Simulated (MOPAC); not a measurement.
# PO (Phosphorus monoxide): PM6-D3H4

Aim: the vertical ionisation energy of PO (Phosphorus monoxide) at PM6-D3H4, from 2 runs. 

The calculation is run with MOPAC 23.2.5.

11 further runs of the same task are left out: 11 set aside as unsound or not needed.

## 1. The structure to begin with

PO has 2 atoms, charge 0, and is taken as a doublet. As SMILES, `O=[P]`. Geometry: optimised at PM6-D3H4.

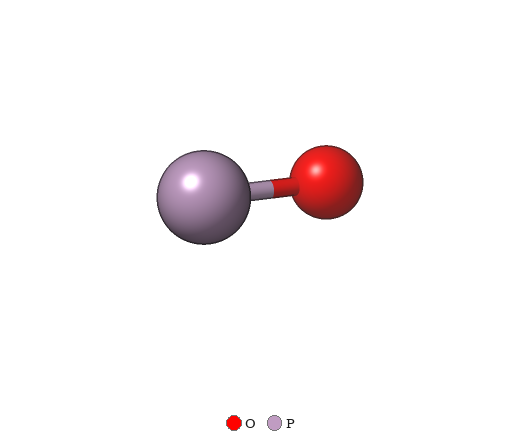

The structure, seen from a chosen angle (oxygen red, phosphorus pink).

## 2. Vibrational wavenumbers at PM6-D3H4

op.mop

```
PM6-D3H4 DOUBLET THERMO FORCE AUX(PRECISION=6) THREADS=1
OP charge 0

O     -0.016267 1    -0.002745 1    -0.003410 1
P     -0.009424 1     0.013138 1     1.474772 1
```

The run is started by

```bash
$ mopac op.mop
```

op.out:

```text
MOPAC v23.2.5
PM6-D3H4 CALCULATION RESULTS
[...]
           Empirical Formula: O P  =     2 atoms
      MOLECULAR POINT GROUP   :   C*v
[...]
 DIPOLE           X         Y         Z       TOTAL
 POINT-CHG.     3.249     0.000     0.000     3.249
 HYBRID        -1.330    -0.000     0.000     1.330
 SUM            1.919    -0.000     0.000     1.919
          GRADIENT NORM =   0.01239
[...]
          ZERO POINT ENERGY       1.826 KCAL/MOL
[...]
 FREQUENCY          1277.24         O 1 -- P 2        +100.0% (100.0%)    100.0%
[...]
   TEMP. (K)   PARTITION FUNCTION   H.O.F.    ENTHALPY  HEAT CAPACITY ENTROPY
                                   KCAL/MOL   CAL/MOLE    CAL/K/MOL  CAL/K/MOL
 298.00  VIB.     0.1002D+01                     7.6785     0.1592     0.0299
         ROT.     0.2833D+03                   592.1869     1.9872    13.2077
         INT.     0.2839D+03                   599.8654     2.1464    13.2376
         TRA.     0.3112D+27                  1480.4672     4.9680    37.4635
         TOT.                       -6.417    2080.3325     7.1144    50.7011
 200.00  VIB.     0.1000D+01                     0.3734     0.0172     0.0021
         ROT.     0.1901D+03                   397.4409     1.9872    12.4153
[...]
           FORCE CONSTANT IN CARTESIAN COORDINATES (Millidynes/A)
    ATOM   CHEMICAL       X               Y               Z
   NUMBER   SYMBOL  FORCE CONSTANT  FORCE CONSTANT  FORCE CONSTANT
      1       O       10.140124        0.001940        0.001940
      2       P       10.140124        0.001940        0.001940
[...]
 * JOB ENDED NORMALLY *
[...]
```

Run time: 0.06 s. Hardware: 1 thread of AMD EPYC 9R45 (Zen 5), shared host.

## 3. The singlet cation: the energy at PM6-D3H4

mol.mop

```
PM6-D3H4 1SCF DISP CHARGE=1 AUX(PRECISION=6) T=10M THREADS=1
energy of OP

O -0.016267 1 -0.002745 1 -0.003410 1
P -0.009424 1 0.013138 1 1.474772 1
```

The run is started by

```bash
$ mopac mol.mop
```

mol.out, cut to the lines that bear on the results:

```text
MOPAC v23.2.5
PM6-D3H4 CALCULATION RESULTS
[...]
           Empirical Formula: O P  =     2 atoms
      MOLECULAR POINT GROUP   :   C*v
[...]
     SCF FIELD WAS ACHIEVED
[...]
                              SUM =        178.90088 KCAL/MOL = FINAL HEAT OF FORMATION
          TOTAL ENERGY            =       -424.89702 EV
          ELECTRONIC ENERGY       =       -646.28826 EV
          CORE-CORE REPULSION     =        221.39124 EV
          COSMO AREA              =         65.17 SQUARE ANGSTROMS
          COSMO VOLUME            =         47.90 CUBIC ANGSTROMS
          IONIZATION POTENTIAL    =         19.603723 EV
          HOMO LUMO ENERGIES (EV) =        -19.604 -7.980
          NO. OF FILLED LEVELS    =          5
          MOLECULAR WEIGHT        =         46.9732         POINT GROUP:  C*v
[...]
                             CARTESIAN COORDINATES
   1    O       -0.016267000    -0.002745000    -0.003410000
   2    P       -0.009424000     0.013138000     1.474772000
           Empirical Formula: O P  =     2 atoms
      MOLECULAR POINT GROUP   :   C*v
[...]
              NET ATOMIC CHARGES AND DIPOLE CONTRIBUTIONS
  ATOM NO.   TYPE          CHARGE      No. of ELECS.   s-Pop       p-Pop       d-Pop
    1          O          -0.187107        6.1871     1.89909     4.28802
    2          P           1.187107        3.8129     1.84583     1.94587     0.02119
 DIPOLE           X         Y         Z       TOTAL
 POINT-CHG.     0.017     0.040     3.747     3.747
 HYBRID        -0.005    -0.011    -1.049     1.049
 SUM            0.012     0.029     2.697     2.698
[...]
 * JOB ENDED NORMALLY *
[...]
```

Wall time 0.04 s (1 thread of AMD EPYC 9R45 (Zen 5), shared host).

## 4. Summary of results

Level: PM6-D3H4.

| quantity | value |
| --- | --- |
| run 2, PM6-D3H4: heat of formation | -6.4 kcal/mol |
| run 2, PM6-D3H4: harmonic wavenumber | 1277 cm⁻¹ |
| run 2, PM6-D3H4: zero-point energy | 7.6 kJ/mol |
| singlet cation: total energy | -15.61468 Eh |
| singlet cation: HOMO energy | -19.60 eV |
| singlet cation: LUMO energy | -7.98 eV |
| singlet cation: HOMO–LUMO gap | 11.62 eV |
| singlet cation: heat of formation | 178.9 kcal/mol |
| vertical ionisation energy (to the singlet cation) | 8.036 eV |

In words: The vertical ionisation energy comes to 8.04 eV (185 kcal/mol). Only the singlet of the ionised species was computed; a triplet could lie lower. The one mode (run 2, PM6-D3H4) is real, so the shape is a minimum at this level.
